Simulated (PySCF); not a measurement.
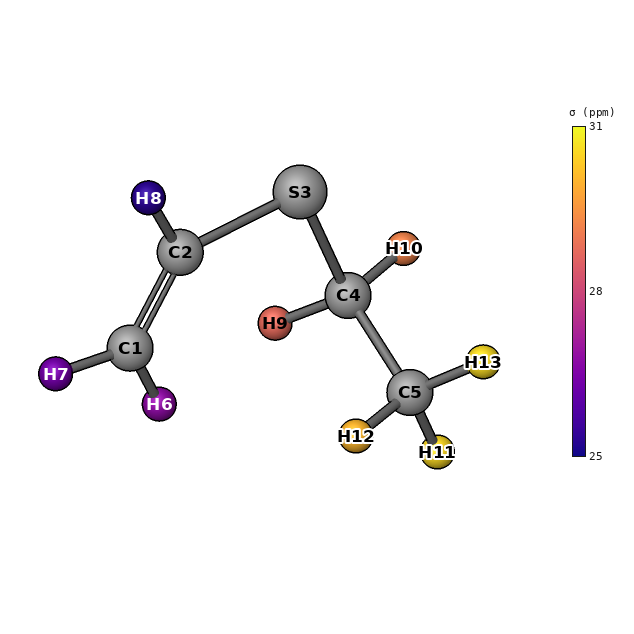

Atoms are coloured by their isotropic NMR shieldings (H only, the others grey). Computed geometry: GFN2-xTB optimisation. No frequency run is at hand to confirm it as a minimum. Properties computed with GIAO PBE0/pcSseg-1 NMR shielding, non-relativistic, gas phase (PySCF 2.14.0).

Give the isotropic NMR shieldings of the H atoms atom by atom.

```json
{"atom": "H6", "σ (ppm)": "26.77"}
{"atom": "H7", "σ (ppm)": "26.35"}
{"atom": "H8", "σ (ppm)": "25.32"}
{"atom": "H9", "σ (ppm)": "28.74"}
{"atom": "H10", "σ (ppm)": "29.20"}
{"atom": "H11", "σ (ppm)": "30.54"}
{"atom": "H12", "σ (ppm)": "30.06"}
{"atom": "H13", "σ (ppm)": "30.60"}
```

Time and hardware: the PBE0/pcSseg-1 NMR shielding run behind this (13 atoms in its input) took 11 s on one thread (processor not recorded).
